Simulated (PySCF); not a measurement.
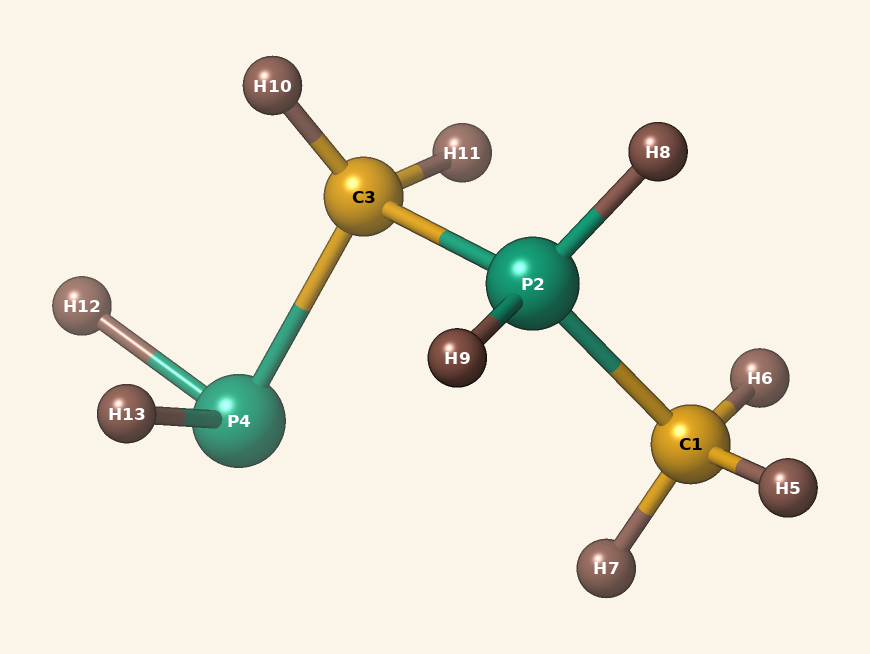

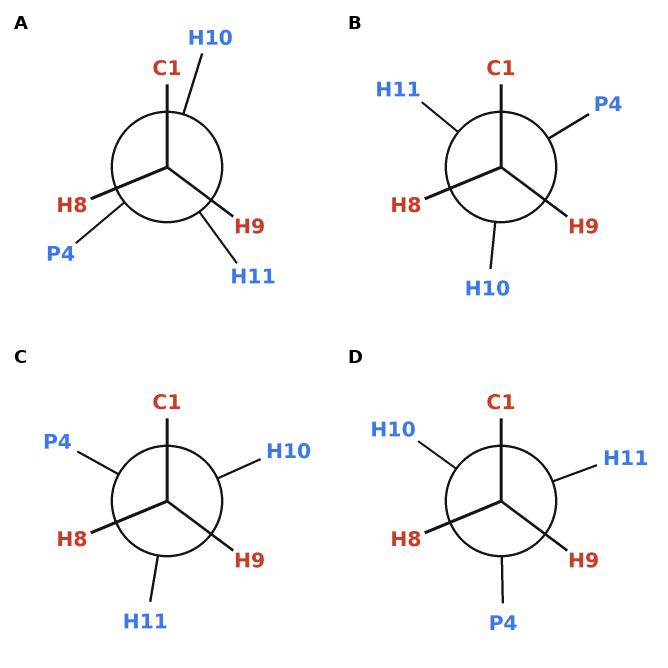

Distant atoms are faded towards the background colour. Bonds that would overlap in a projection are set slightly apart. Charge +1, singlet. Geometry: a distorted geometry made from a computed GFN2-xTB structure, not a minimum.

Q: Which Newman projection shows the view along P2–C3, with P2 in front?

A: B. The torsion angle C1–P2–C3–P4 is 59°, synclinal (gauche).

Time and hardware: the PBE0/pcSseg-1 NMR shielding run behind this (13 atoms in its input) took 12 s (wall time) on one thread of Arm Neoverse V1, with a peak memory of 0.6 GiB. The host was shared with other jobs.
